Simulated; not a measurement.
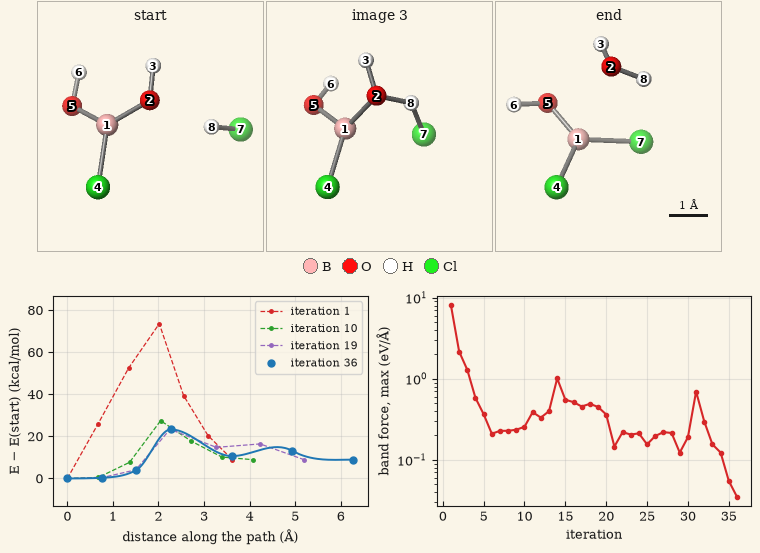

A nudged-elastic-band calculation for BH3O2Cl2. Images are numbered from 0 (start) to 6 (end). The plot follows the band through its iterations. Style: ball-and-stick. Shown at a tilt.

Theory: RKS BLYP/def2-SVP. Settings: 5 movable images; climbing image; force threshold 0.05 eV/Å; iteration limit 60; starting path through a guess of the saddle point.

How did the profile develop, and is the result final?

The run is converged, with reservations. The band converged in 36 iterations. The largest component of the band force went from 8 to 0.035 eV/Å. The climbing image converged on the top of the path. Its vibrational analysis gives one imaginary mode (697i cm⁻¹), as a transition state must have. The first iteration put the highest image at 73.6 kcal/mol. The energy climbs by 23.3 kcal/mol to image 3 and then falls by 14.4 kcal/mol, so the end point sits at +8.9 kcal/mol. The profile has 2 maxima (images 3, 5) with a dip at image 4 (+10.6 kcal/mol), so the process runs in steps.

Wall times: BLYP/def2-SVP vibrational analysis, 39 s; BLYP/def2-SVP path search (8 atoms), 4.1 min. They ran on 2 threads of Arm Neoverse V2. Each time covers all that its run computed. The hosts were shared, and the program was a development build.
